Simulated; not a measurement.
# Simulated STM of Rh(110) with every third atom of each close-packed row removed, part 3 of 3

Aim: Tersoff-Hamann images and vacuum spectra of Rh(110) with every third atom of each close-packed row removed.

Plane-wave DFT, PBE-D3(BJ), built-in PAW (the session's first sound run).

So far, work function, upper face (eV): step 2 (relaxing the slab) 4.51; step 3 (band densities for the images) 4.52.

### 4. Another functional: hamiltonian.xc = "rpbe"

This step: plane-wave DFT, RPBE, built-in PAW; Tersoff-Hamann images, but for the change named below.

The geometry is kept and the functional is RPBE; other changes against the main runs: but for the change named below files and no dispersion term, which doesn't act on the electrons.

input.yaml reads:

```yaml
crystal:
  lattice:
    - [3.8, 0.0, 0.0]
    - [0.0, 8.0610173055, 0.0]
    - [0.0, 0.0, 22.374011537]
  atoms:
    - { symbol: Rh, position: [0.0, 1.7e-09, 0.3799050513] }
    - { symbol: Rh, position: [0.0, 0.3333333317, 0.3799050513] }
    - { symbol: Rh, position: [0.0, 0.6666666667, 0.3799050513] }
    - { symbol: Rh, position: [0.5, 0.1666666667, 0.4399525256] }
    - { symbol: Rh, position: [0.5, 0.5000000017, 0.4399525256] }
    - { symbol: Rh, position: [0.5, 0.8333333317, 0.4399525256] }
    - { symbol: Rh, position: [0.0, -0.0013173906, 0.4978499853] }
    - { symbol: Rh, position: [0.0, 0.3346507239, 0.4978499853] }
    - { symbol: Rh, position: [0.0, 0.6666666667, 0.5003383047] }
    - { symbol: Rh, position: [0.5, 0.1666666667, 0.5617399645] }
    - { symbol: Rh, position: [0.5, 0.5025244542, 0.5594394396] }
    - { symbol: Rh, position: [0.5, 0.8308088792, 0.5594394396] }
    - { symbol: Rh, position: [0.0, 0.0004429549, 0.6132044285] }
    - { symbol: Rh, position: [0.0, 0.3328903784, 0.6132044285] }
kpoints:
  mp_grid: { grid: [16, 8, 1] }
hamiltonian:
  xc: rpbe
scf:
  occupations: { method: fermi_dirac, width: 0.05 }
  convergence: { dr2_threshold: 1.0e-09 }
  n_extra_bands: 28
efield:
  axis: 3
  dipole_correction: true
  ramp_position: 0.97
  ramp_width: 0.06
output:
  band_densities: [{ e_range: [-0.5, 0] }, { e_range: [0, 0.5] }]
  write_potential: true
  write_density: true
  volumetric_format: npy
```

Run with:

```bash
> dft run input.yaml --threads 4 --pin off --max-ram 12288MiB --backend cpu --events-out ev --progress --plain --runs-dir out
```

Numbers of over 12 decimals in the logs are rounded to 6 here.

The log of the run:

```text
[...]
Crystal: 14 atoms, lattice volume = 685.358 Å³
Basis set: ecut = 420 eV, 13413 PW (Γ)
Bands: 147, of which v1, the nominal top of the filled ones, is band 119 counted from 1 (118 counted from 0)
Symmetry: 4 space group operations
[...]
k-points: 45 of 128
[...]
SCF iter   1: F=—  HF=-89736.251465 eV  |F-HF|=—  |Δ(HF+E_count)|=         —  Δρ=9.39e-3  dr2=1.09e0  ethr=1.77e-3  p=-0.005 e·Å  D=-1.29e-3 V/Å  ΔV_dip=0.03 eV  dr2_dipole=2.77e-2  V_vac-E_F(+/−)=4.42/4.40 eV  ⟨swp⟩=8.1  Hψ=28336  notcnv=0  defer=217
[...]
SCF iter  12: F=-89736.207215 eV  HF=-89736.207215 eV  |F-HF|=6.98e-10  |Δ(HF+E_count)|=   9.58e-9  Δρ=2.32e-7  dr2=6.10e-10  ethr=1.00e-12  p=0.007 e·Å  D=1.75e-3 V/Å  ΔV_dip=-0.04 eV  dr2_dipole=7.18e-13  V_vac-E_F(+/−)=4.35/4.39 eV  ⟨swp⟩=14.7  Hψ=22138  notcnv=0
SCF 1 converged in 12 iterations: F = -89736.207215 eV  dr2 = 6.10e-10
[...]
SCF converged after 12 iterations
Free energy (F): -89736.207215 eV
[...]
Internal energy: -89735.957536 eV  (E = F + TS)
E sigma→0 (E₀):  -89736.082375 eV
Entropy (-TS):   -0.249679 eV (-17.834 meV/atom)
Fermi energy:    3.150358 eV
Dipole field:    D = 0.001746 V/Å  (p = 0.006614 e·Å, saw-weighted, corrected)
Work function:   Φ+ = 4.3481 eV   Φ− = 4.3872 eV
[...]
--- Band table (eV; the first three rows and the last of 45) ---
  k-point 0: bands = [... 115 lower, 3.0612, 3.0638, 3.0995, 3.1348, 3.2757, 3.3947, 3.4031, 3.4058, ... 24 higher]
  k-point 1: bands = [... 115 lower, 3.0585, 3.0754, 3.1260, 3.1780, 3.1894, 3.2445, 3.3268, 3.4844, ... 24 higher]
  k-point 2: bands = [... 115 lower, 2.9960, 3.0154, 3.0952, 3.2009, 3.2334, 3.2565, 3.3656, 3.4482, ... 24 higher]
  k-point 44: bands = [... 115 lower, 2.7277, 2.7415, 3.0275, 3.1134, 3.1239, 3.2123, 3.4143, 3.7054, ... 24 higher]
--- Band densities, each state counted as filled ---
  window                                       electrons  max residual (eV)  cut levels
  e_range: [-0.5, 0]                           13.187500             3.9e-6           0
  e_range: [0, 0.5]                            13.234375             1.8e-4           0
```

Run time: 2.1 min. Hardware: 4 threads of Intel Xeon Platinum 8488C (Sapphire Rapids), shared host; peak memory 5.3 GiB.

Numbers from this step:

| Property | Result |
| --- | --- |
| energy at zero smearing | -89736.0824 eV |
| work function, upper face | 4.348 eV |
| work function, lower face | 4.387 eV |
| dipole along the normal | 0.006614 e·Å |
| decay constant at -0.5 V | 1.157 Å⁻¹ |
| decay constant at +0.5 V | 1.172 Å⁻¹ |
| step between the vacuum levels | -0.03908 eV |

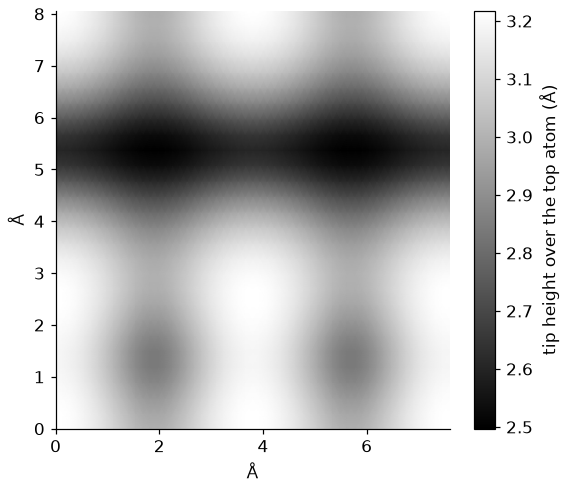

Tip height over the top atom over a1 and a2. Constant current at the density 1.241e-04 e/Å^3, sample bias -0.5 V. The cell is repeated, with its origin at the lower left corner.

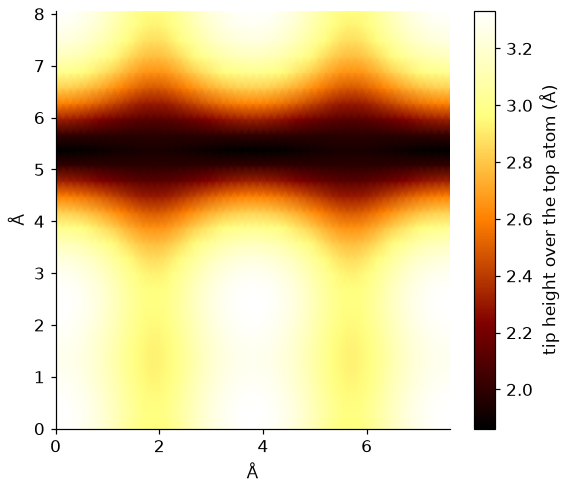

Tip height over the top atom over a1 and a2. Constant current at the density 1.117e-04 e/Å^3, sample bias +0.5 V. The cell is repeated, with its origin at the lower left corner.

The work function comes to 4.35 eV, -0.17 eV from the first level.

### 5. Another functional: hamiltonian.xc = "lda"

This step: plane-wave DFT, LDA, built-in PAW; Tersoff-Hamann images, but for the change named below.

The geometry is kept and the functional is LDA; other changes against the main runs: but for the change named below files and no dispersion term, which doesn't act on the electrons.

Changes to input.yaml since step 4:

```diff
@@ -23,3 +23,3 @@
 hamiltonian:
-  xc: rpbe
+  xc: lda
 scf:
```

The log of the run:

```text
[...]
Crystal: 14 atoms, lattice volume = 685.358 Å³
Basis set: ecut = 420 eV, 13413 PW (Γ)
Bands: 147, of which v1, the nominal top of the filled ones, is band 119 counted from 1 (118 counted from 0)
Symmetry: 4 space group operations
[...]
k-points: 45 of 128
[...]
SCF iter   1: F=—  HF=-87888.009065 eV  |F-HF|=—  |Δ(HF+E_count)|=         —  Δρ=1.06e-2  dr2=1.11e0  ethr=1.77e-3  p=-0.005 e·Å  D=-1.29e-3 V/Å  ΔV_dip=0.03 eV  dr2_dipole=2.49e-2  V_vac-E_F(+/−)=4.70/4.67 eV  ⟨swp⟩=8.2  Hψ=30200  notcnv=0  defer=212
[...]
SCF iter  12: F=-87887.906542 eV  HF=-87887.906542 eV  |F-HF|=4.25e-9  |Δ(HF+E_count)|=   2.92e-8  Δρ=2.42e-7  dr2=5.24e-10  ethr=1.00e-12  p=0.010 e·Å  D=2.51e-3 V/Å  ΔV_dip=-0.06 eV  dr2_dipole=7.58e-13  V_vac-E_F(+/−)=4.89/4.94 eV  ⟨swp⟩=15.0  Hψ=22496  notcnv=0
SCF 1 converged in 12 iterations: F = -87887.906542 eV  dr2 = 5.24e-10
[...]
SCF converged after 12 iterations
Free energy (F): -87887.906542 eV
[...]
Internal energy: -87887.658105 eV  (E = F + TS)
E sigma→0 (E₀):  -87887.782324 eV
Entropy (-TS):   -0.248437 eV (-17.746 meV/atom)
Fermi energy:    2.639770 eV
Dipole field:    D = 0.002514 V/Å  (p = 0.009521 e·Å, saw-weighted, corrected)
Work function:   Φ+ = 4.8878 eV   Φ− = 4.9441 eV
[...]
--- Band table (eV; the first three rows and the last of 45) ---
  k-point 0: bands = [... 115 lower, 2.5285, 2.5520, 2.5840, 2.6222, 2.7605, 2.8859, 2.8941, 2.9014, ... 24 higher]
  k-point 1: bands = [... 115 lower, 2.5347, 2.5643, 2.6115, 2.6655, 2.6758, 2.7379, 2.8268, 2.9860, ... 24 higher]
  k-point 2: bands = [... 115 lower, 2.4864, 2.5020, 2.5841, 2.6866, 2.7327, 2.7547, 2.8427, 2.9521, ... 24 higher]
  k-point 44: bands = [... 115 lower, 2.2308, 2.2316, 2.5112, 2.6106, 2.6188, 2.7025, 2.8926, 3.1673, ... 24 higher]
--- Band densities, each state counted as filled ---
  window                                       electrons  max residual (eV)  cut levels
  e_range: [-0.5, 0]                           13.187500             4.0e-6           0
  e_range: [0, 0.5]                            13.390625             6.9e-5           0
```

Run time: 2.2 min. Hardware: 4 threads; peak memory 5.2 GiB.

This step gave:

| Property | Result |
| --- | --- |
| energy at zero smearing | -87887.7823 eV |
| work function, upper face | 4.888 eV |
| work function, lower face | 4.944 eV |
| dipole along the normal | 0.009521 e·Å |
| decay constant at -0.5 V | 1.241 Å⁻¹ |
| decay constant at +0.5 V | 1.249 Å⁻¹ |
| step between the vacuum levels | -0.05624 eV |

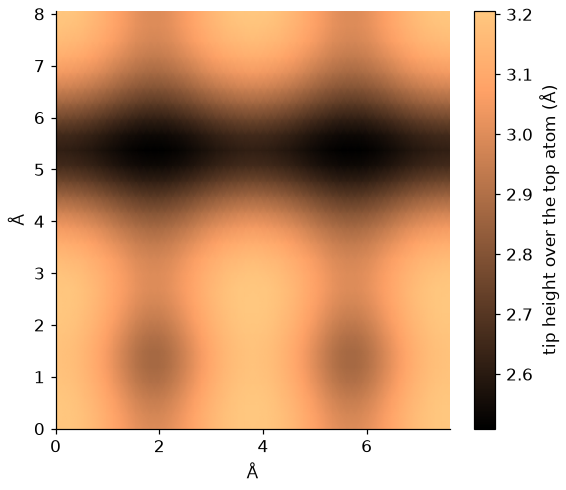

Tip height over the top atom over a1 and a2. Constant current at the density 1.010e-04 e/Å^3, sample bias -0.5 V. The cell is repeated, with its origin at the lower left corner.

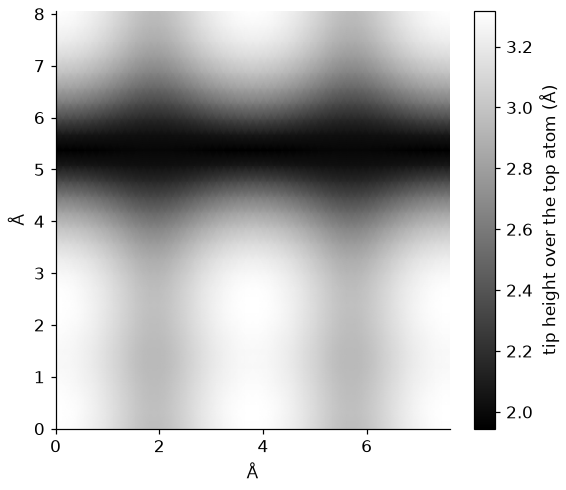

Tip height over the top atom over a1 and a2. Constant current at the density 1.011e-04 e/Å^3, sample bias +0.5 V. The cell is repeated, with its origin at the lower left corner.

The work function comes to 4.89 eV, +0.37 eV from the first level.

### 6. The same run with other settings

This step: plane-wave DFT, PBE-D3(BJ), built-in PAW; Tersoff-Hamann images.

A run with a changed input: it repeats the earlier run that gave the images with kpoints.mp_grid.grid from [16, 8, 1] to [4, 2, 1]; its output block differs too.

Changes to input.yaml since step 5:

```diff
@@ -21,5 +21,6 @@
 kpoints:
-  mp_grid: { grid: [16, 8, 1] }
+  mp_grid: { grid: [4, 2, 1] }
 hamiltonian:
-  xc: lda
+  xc: pbe
+  dispersion: d3bj
 scf:
```

The log of the run:

```text
[...]
Crystal: 14 atoms, lattice volume = 685.358 Å³
Basis set: ecut = 420 eV, 13413 PW (Γ)
Bands: 147, of which v1, the nominal top of the filled ones, is band 119 counted from 1 (118 counted from 0)
Symmetry: 4 space group operations
[...]
k-points: 6 of 8
[...]
SCF iter   1: F=—  HF=-89636.040392 eV  |F-HF|=—  |Δ(HF+E_count)|=         —  Δρ=9.17e-3  dr2=1.06e0  ethr=1.77e-3  p=-0.005 e·Å  D=-1.29e-3 V/Å  ΔV_dip=0.03 eV  dr2_dipole=2.76e-2  V_vac-E_F(+/−)=4.50/4.47 eV  ⟨swp⟩=7.7  Hψ=3566  notcnv=0  defer=35
[...]
SCF iter  14: F=-89636.018840 eV  HF=-89636.018840 eV  |F-HF|=8.73e-10  |Δ(HF+E_count)|=   4.13e-9  Δρ=1.46e-7  dr2=2.57e-10  ethr=1.00e-12  p=0.012 e·Å  D=3.16e-3 V/Å  ΔV_dip=-0.07 eV  dr2_dipole=3.25e-12  V_vac-E_F(+/−)=4.55/4.62 eV  ⟨swp⟩=3.5  Hψ=1662  notcnv=0
SCF 1 converged in 14 iterations: F = -89636.018840 eV  dr2 = 2.57e-10
[...]
SCF converged after 14 iterations
Free energy (F): -89636.018840 eV
[...]
Internal energy: -89635.726812 eV  (E = F + TS)
E sigma→0 (E₀):  -89635.872826 eV
Entropy (-TS):   -0.292028 eV (-20.859 meV/atom)
Fermi energy:    2.961230 eV
Dipole field:    D = 0.003158 V/Å  (p = 0.011962 e·Å, saw-weighted, corrected)
Work function:   Φ+ = 4.5486 eV   Φ− = 4.6193 eV
[...]
--- Band table (eV; the first three rows and the last of 6) ---
  k-point 0: bands = [... 115 lower, 2.8890, 2.8931, 2.9375, 2.9632, 3.1016, 3.2341, 3.2424, 3.2455, ... 24 higher]
  k-point 1: bands = [... 115 lower, 2.7515, 2.8677, 2.9433, 2.9649, 3.0391, 3.0580, 3.2520, 3.3118, ... 24 higher]
  k-point 2: bands = [... 115 lower, 2.7841, 2.8232, 2.8639, 2.9100, 2.9470, 3.0037, 3.0273, 3.1219, ... 24 higher]
  k-point 5: bands = [... 115 lower, 2.5563, 2.5680, 2.8602, 2.9460, 2.9553, 3.0451, 3.2404, 3.5387, ... 24 higher]
--- Band densities, each state counted as filled ---
  window                                       electrons  max residual (eV)  cut levels
  e_range: [-0.5, 0]                           14.750000             4.1e-6           0
  e_range: [0, 0.5]                            11.000000             2.9e-5           0
```

It took 15 s on 4 threads; peak memory 1.9 GiB.

```tsv
quantity	this run	earlier run	difference
work function, upper face (eV)	4.549	4.519	0.029
work function, lower face (eV)	4.619	4.565	0.055
dipole along the normal (e·Å)	0.01196	0.007686	0.0043
decay constant at -0.5 V (Å⁻¹)	1.201	1.188	0.014
corrugation at -0.5 V, setpoint from 3 Å (Å)	0.7963	0.7184	0.078
decay constant at +0.5 V (Å⁻¹)	1.231	1.200	0.031
corrugation at +0.5 V, setpoint from 3 Å (Å)	1.290	1.403	-0.11
```

What moves beyond 0.01 in its unit (for the dipole 0.5 % and 5e-5 e·Å, for corrugations under 0.1 Å a tenth of their size): dipole along the normal (+0.00428 e·Å), corrugation at +0.5 V, setpoint from 3 Å (-0.112 Å), corrugation at -0.5 V, setpoint from 3 Å (+0.0779 Å), work function, lower face (+0.0546 eV) and decay constant at +0.5 V (+0.0313 Å⁻¹), among others.

The change shows in the results, which are not taken further.

### 7. The same run with other settings

Another changed input: it repeats the earlier run that gave the images with crystal.symmetry to detect: false, kpoints.mp_grid.grid from [16, 8, 1] to [24, 12, 1] and basis.ecutwfc to 58.8 Ry; its output block differs too.

Changes to input.yaml since step 6:

```diff
@@ -20,4 +20,5 @@
     - { symbol: Rh, position: [0.0, 0.3328903784, 0.6132044285] }
+  symmetry: { detect: false }
 kpoints:
-  mp_grid: { grid: [4, 2, 1] }
+  mp_grid: { grid: [24, 12, 1] }
 hamiltonian:
@@ -39 +40,3 @@
   volumetric_format: npy
+basis:
+  ecutwfc: "58.8 Ry"
```

The log of the run:

```text
scf.n_extra_bands = 28 over 119 filled bands (N_el = 238.0): the run solves 147 bands
Engine: dft, x86_64-unknown-linux-gnu
Pseudopotentials: kind: paw
Pseudopotential: Rh, paw, valence charge 17, recommended cutoff 420 eV (normal), Rh.paw
Functional definition: PBE
  parameter kappa = 0.804
  parameter beta = 0.066725
  exchange = pbe_x(kappa = kappa, mu = beta*pi^2/3)
  correlation = pbe_c(beta = beta)
name one with --spill-dir DIR, on a local disk that has 2.24 GiB free on top of a fifth of its size, which is kept free (a 1 TiB disk: 207.04 GiB free)
with nothing else changed it takes a maximum of at least 12.14 GiB, with nothing to spare, and 13.36 GiB leaves up to a tenth: --max-ram 13.36GiB where that set the maximum, else more of the term that did, and with no share typed, where 13.36 GiB is over 0.88 of the host's memory or its container's limit, a share of 0.88 or more that holds the maximum too (--max-ram-frac F), where one does; The budget is ten eleventh [...]
```

Run time: 2.1 s. Hardware: 4 threads; peak memory 0.56 GiB.

The program refused the input before any cycle.

### 8. Outcome

- work function: 4.52 eV
- filled states, sample bias -0.1 V, setpoint the mean density at 3 Å: corrugation 1.0 Å, highest 1.3 Å off the nearest upper atom (Rh)
- filled states, sample bias -0.1 V, setpoint the mean density at 5 Å: corrugation 0.82 Å, highest 1.3 Å off the nearest upper atom (Rh)
- filled states, sample bias -0.5 V, setpoint the mean density at 3 Å: corrugation 0.72 Å, highest over Rh
- filled states, sample bias -0.5 V, setpoint the mean density at 5 Å: corrugation 0.41 Å, highest 1.3 Å off the nearest upper atom (Rh)
- filled states, sample bias -1 V, setpoint the mean density at 3 Å: corrugation 0.78 Å, highest over Rh
- filled states, sample bias -1 V, setpoint the mean density at 5 Å: corrugation 0.47 Å, highest 1.3 Å off the nearest upper atom (Rh)
- empty states, sample bias +0.1 V, setpoint the mean density at 3 Å: corrugation 1.1 Å, highest 0.8 Å off the nearest upper atom (Rh)
- empty states, sample bias +0.1 V, setpoint the mean density at 5 Å: corrugation 0.80 Å, highest over Rh
- empty states, sample bias +0.5 V, setpoint the mean density at 3 Å: corrugation 1.4 Å, highest over Rh
- empty states, sample bias +0.5 V, setpoint the mean density at 5 Å: corrugation 0.82 Å, highest 1.3 Å off the nearest upper atom (Rh)
- empty states, sample bias +1 V, setpoint the mean density at 3 Å: corrugation 1.3 Å, highest over Rh
- empty states, sample bias +1 V, setpoint the mean density at 5 Å: corrugation 0.64 Å, highest 1.3 Å off the nearest upper atom (Rh)

**Reading.** The bright spots lie over a site between the upper atoms or, by bias and height, over Rh in the filled states and over a point to the side of Rh or, by bias and height, over Rh or, by bias and height, over a site between the upper atoms in the empty states, with corrugations from 0.41 to 1.4 Å. Between 3 and 5 Å the density falls as exp(−2κz) with κ from 1.02 to 1.21 Å⁻¹, so the current drops by a factor of 7.8 to 11 per ångström. Windows of 0.1 eV or less hold few states of the mesh, so their images are sensitive to sampling. The Tersoff-Hamann model takes an s-wave tip and leaves out forces between tip and sample. The in-plane cell was held at the value typed in, not relaxed. Spin-orbit coupling is left out, which matters for the bands of elements this heavy.

[Logs are printed without paths, hosts, clocks, repeated set-up lines and the standing remarks that a program may print on its own settings, such as how far it seeks lower states.]

[Hosts, paths, dates, database ids (printed as entryN), source tags and the programs' standing remarks are cut or masked in the printed files.]
